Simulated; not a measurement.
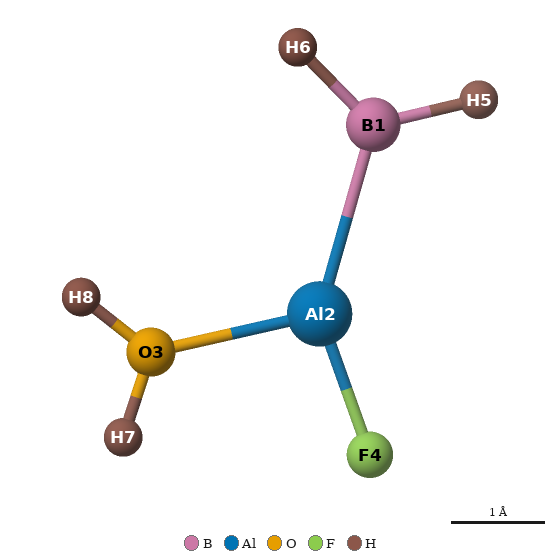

Orthographic view with a scale bar. The species has charge +1 and is a spin singlet. The computed structure is the end point of a PBE0-D4/def2-TZVP optimisation. No frequency run is at hand to confirm it as a minimum.

Give an XYZ file in the frame of the picture: x to the right, y up, z towards the viewer, origin at the mean of the atomic positions.

```xyz
8
AlBFH4O
B    1.07   1.53  -0.01
Al   0.49  -0.52  -0.07
O   -1.34  -0.93   0.07
F    1.03  -2.04  -0.21
H    2.21   1.80  -0.19
H    0.25   2.36   0.20
H   -1.64  -1.86   0.04
H   -2.09  -0.34   0.18
```

Cost: the PBE0-D4/def2-TZVP run behind this (8 atoms in its input) took 17 s of wall time on 2 threads of Arm Neoverse V2. The host was shared, so the time is rough. The program was a development build.
